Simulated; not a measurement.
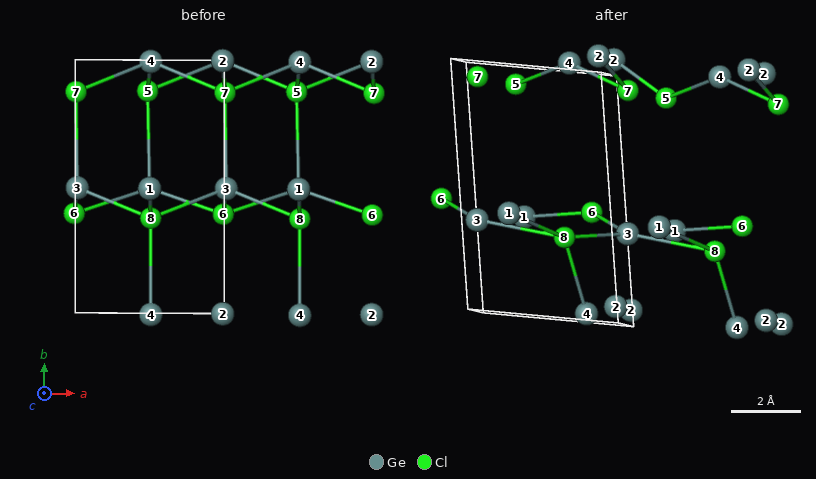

The structure of solid GeCl (built on the zinc blende_216 type) (coarse preliminary run) before (left) and after (right) a relaxation, at one scale.

Style: ball-and-stick. Shown: the cell of the calculation, repeated 2 × 1 × 1 with one cell outlined, along the c axis.

Method: DFT PBE, scalar-relativistic, plane waves, PAW. (plane-wave cutoff 420 eV; k-point mesh 6 × 4 × 4; occupations gaussian; smearing width 0.1 eV; no spin polarisation; cell and atoms relaxed; force threshold 0.015 eV/Å; at most 120 steps)

> What changed between the two?

The run was cut off at its time limit before the relaxation converged, so the last structure is only a point on the way. The largest moves relative to the cell, 1.17 Å, are those of Ge4 and Cl6. Cl6 goes roughly along [−3 1 1]. Largest moves by element: Cl 1.17 Å, Ge 1.17 Å. Cell: a 4.376 → 4.463 Å (+2.0 %), b 7.780 → 7.729 Å (−0.7 %), c 7.690 → 8.077 Å (+5.0 %), α 107.6° → 106.8°, β 94.0° → 100.7°, γ 89.1° → 96.4°. Volume +3.6 %. Among the contacts that change: Ge3–Cl7 2.815 → 4.207 Å, Ge1–Cl5 2.858 → 3.918 Å, Ge2–Cl5 2.744 → 3.509 Å, Ge4–Cl7 2.750 → 3.449 Å. Bond angles that change, for instance: Cl5–Ge2–Cl7 104.7° → 93.3°, Ge2–Cl7–Ge4 105.0° → 99.5°. The space group stays P1 (No. 1). The energy falls by 3.488 eV per cell of the calculation in 12 geometry steps. The largest force component goes from 0.082 to 0.17 eV/Å. Pressure: 1.24 GPa at the start and 0.02 GPa at the end.

Time and hardware: the PBE cell relaxation behind this (8 atoms in its input) was stopped at its time limit after 15 min of wall time on one thread of Arm Neoverse V2, with a peak memory of 0.81 GiB. Launch command: `dft run input.yaml --threads 1 --pin off --max-ram 2560MiB --backend cpu --events-out ev --progress --plain --runs-dir out`. The host was shared, and the program was a development build.
